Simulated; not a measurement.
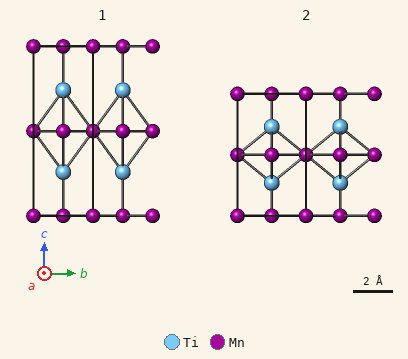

Two geometries of a crystal of TiMn₂ (a generated structure, set up in P4/mmm) (coarse preliminary run), drawn at one scale. One is the start of a relaxation, the other its converged end. A ball-and-stick model of the cell of the calculation, repeated 1 × 2 × 1 with one cell outlined, seen along the a axis.

Method: DFT PBE, scalar-relativistic, plane waves, PAW. (plane-wave cutoff 420 eV; k-point mesh 6 × 6 × 4; occupations gaussian; smearing width 0.1 eV; collinear spin; cell and atoms relaxed; force threshold 0.04 eV/Å; at most 70 steps)

Which one is relaxed?

Structure 1 is the relaxed one. The largest moves relative to the cell, 0.10 Å, are those of Ti atoms. Mn stays in place. The volume changes by +5.0 %, with a = b 3.598 → 3.127 Å (−13.1 %), c 6.401 → 8.893 Å (+38.9 %). Among the contacts that change: Ti–Ti 2.943 → 4.293 Å, Mn–Ti 1.729 → 2.300 Å, Ti–Ti 3.598 → 3.127 Å, Mn–Mn 2.544 → 2.211 Å. Among the angles between lasting bonds that change: Mn–Ti–Mn 101.4° → 72.1°, Mn–Ti–Mn 129.3° → 143.9°. The space group stays P4/mmm (No. 123). The energy falls by 958 meV per atom in 13 accepted moves (16 points after the start). Largest force component: 4.6 eV/Å at the start, 0.0008 eV/Å at the end. Pressure: 33.09 GPa at the start and 0.05 GPa at the end. The line search rejected the trial step at point 7 of the run. The SCF was repeated twice at an unchanged geometry on a basis and grid sized afresh for the cell, which shifted the energy by 88.1 meV per atom at most. The program noted that the starting moments weren't kept. The run may lie on a higher electronic state than the lowest, so the end point isn't shown to be the ground-state structure. Cost: 20 min on 1 thread of Arm Neoverse V2, with other jobs on the host, peak memory 1.1 GiB.
